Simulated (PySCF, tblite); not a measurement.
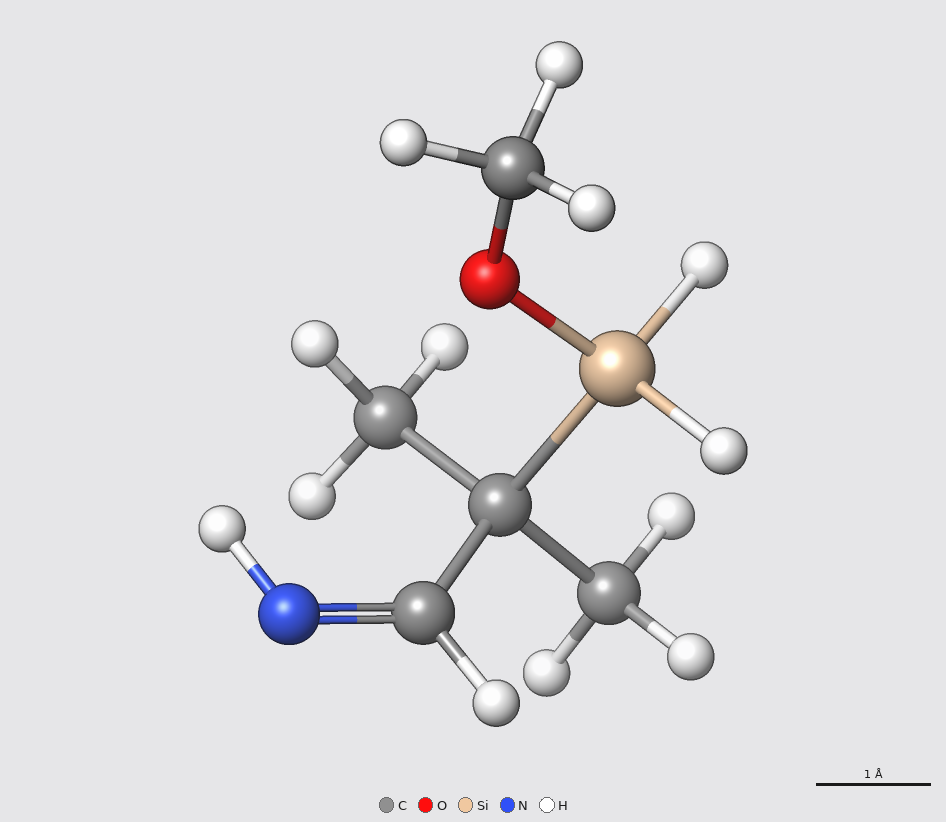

Ball-and-stick drawing of a structure. Multiple sticks mark multiple bonds (one Kekulé form).

The geometry was computed by an optimisation with GFN2-xTB. A GFN2-xTB frequency run at this geometry shows a minimum.

Which formula does it have?

Answer. C5H13NOSi, 21 atoms: 5 carbon, 13 hydrogen, 1 nitrogen, 1 oxygen and 1 silicon.

What is its SMILES?

Answer. [H]/N=C\C(C)(C)[SiH2]OC

Name some functional groups or characteristic bonds that it holds.

Answer. Among them: imine, Si–H bond, Si–O bond.

Give the symmetry (Schoenflies symbol).

Answer. C1.

More results for the same structure follow; atom numbers are the same in all pictures, views and colours differ.

### Shape

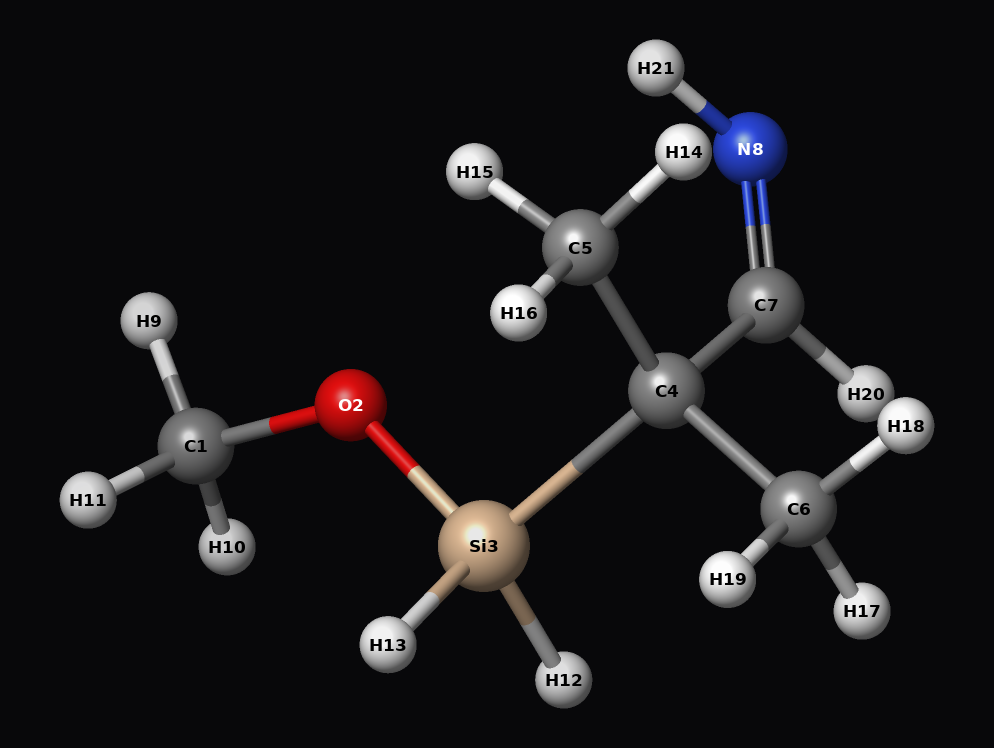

Atoms carry their numbers in the input. A GFN2-xTB frequency run at this geometry shows a minimum.

How are the neighbours of atom 8 arranged?

Answer. N8 has 2 neighbours (C7 at 1.25, H21 at 1.02 Å); the arrangement is bent.

What is the geometry at Si3?

Answer. Si3 has 4 neighbours (O2 at 1.62, C4 at 1.91, H12 at 1.47, H13 at 1.47 Å); the arrangement is tetrahedral.

Describe the coordination of atom 2.

Answer. O2 has 2 neighbours (C1 at 1.40, Si3 at 1.62 Å); the arrangement is bent.

Describe the coordination of atom 5.

Answer. C5 has 4 neighbours (C4 at 1.53, H14 at 1.09, H15 at 1.09, H16 at 1.09 Å); the arrangement is tetrahedral.

What is the dihedral angle C1–O2–Si3–C4?

Answer. 178° in size, that is anti.

### Quadrupole coupling

A GFN2-xTB frequency run at this geometry shows a minimum. Electric field gradients from the ground-state density, PBE0/pcSseg-1 (PySCF 2.14.0), non-relativistic apart from any core potentials.

Give the largest field-gradient component, the quadrupole coupling constant and the asymmetry for 17O at O2 (Q = −25.6 mb), 14N at N8 (Q = 20.44 mb), 2H at H9 (Q = 2.86 mb), 2H at H10 (Q = 2.86 mb).

```tsv
atom	V_zz (a.u.)	e²qQ/h (MHz)	η
O2	1.727	−10.39	0.40
N8	−0.991	−4.76	0.38
H9	0.302	0.203	0.07
H10	0.298	0.201	0.09
```

### Electronic properties

A GFN2-xTB frequency run at this geometry shows a minimum. Properties computed with PBE0/pcSseg-1, gas phase (PySCF 2.14.0).

What is the LUMO energy (Kohn–Sham orbital)?

Answer. 0.01 eV.

Give the HOMO energy (Kohn–Sham orbital) at this level.

Answer. −7.01 eV.

Give the dipole moment at this level.

Answer. 2.98 D.

### NMR shielding

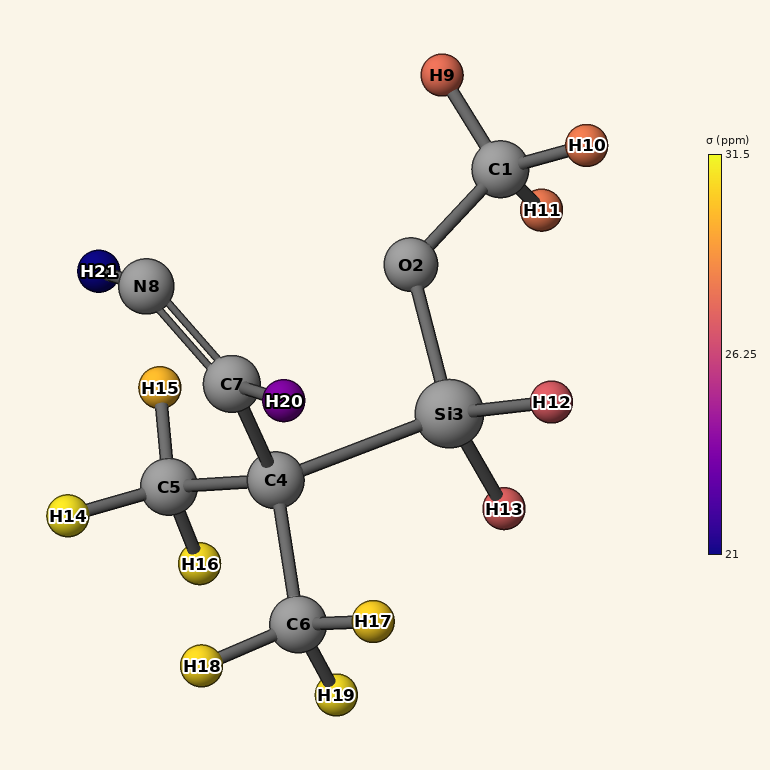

Atoms are coloured by their isotropic NMR shieldings (H only, the others grey). A GFN2-xTB frequency run at this geometry shows a minimum. Method: GIAO PBE0/pcSseg-1 NMR shielding, non-relativistic, gas phase (PySCF 2.14.0).

Which H atom is the most shielded (lowest chemical shift)?

Answer. H14 (31.01 ppm).

Which H atom is the least shielded (highest chemical shift)?

Answer. H21 (21.01 ppm).

How wide is the range of H shifts?

Answer. 10.00 ppm.

Give the isotropic NMR shieldings of the H atoms atom by atom.

```json
{"atom": "H9", "σ (ppm)": "27.74"}
{"atom": "H10", "σ (ppm)": "28.12"}
{"atom": "H11", "σ (ppm)": "28.04"}
{"atom": "H12", "σ (ppm)": "27.10"}
{"atom": "H13", "σ (ppm)": "27.24"}
{"atom": "H14", "σ (ppm)": "31.01"}
{"atom": "H15", "σ (ppm)": "29.94"}
{"atom": "H16", "σ (ppm)": "30.82"}
{"atom": "H17", "σ (ppm)": "30.49"}
{"atom": "H18", "σ (ppm)": "30.72"}
{"atom": "H19", "σ (ppm)": "30.85"}
{"atom": "H20", "σ (ppm)": "23.81"}
{"atom": "H21", "σ (ppm)": "21.01"}
```

### Charges

The questions are on Hirshfeld charges. A GFN2-xTB frequency run at this geometry shows a minimum. Properties computed with PBE0/pcSseg-1, gas phase (PySCF 2.14.0).

Which atom carries the highest charge (most positive or least negative)?

Answer. Si3 (0.39 e).

And the lowest?

Answer. N8 (−0.24 e).

List the Hirshfeld charges.

```tsv
atom	value (e)
C1	−0.03
O2	−0.22
Si3	0.39
C4	−0.07
C5	−0.12
C6	−0.12
C7	0.04
N8	−0.24
H9	0.05
H10	0.04
H11	0.04
H12	−0.08
H13	−0.09
H14	0.04
H15	0.04
H16	0.04
H17	0.04
H18	0.04
H19	0.04
H20	0.04
H21	0.10
```

The geometry is semi-empirical. Around Si such bond lengths and angles can be off by a tenth of an ångström or more and by several degrees, and values that hang on the shape move with them.

Wall time with 21 atoms in the input: PBE0/pcSseg-1 NMR shielding in PySCF, 58 s, on one thread of Arm Neoverse V1. The times give a sense of scale. The hosts were shared, so the times are rough.
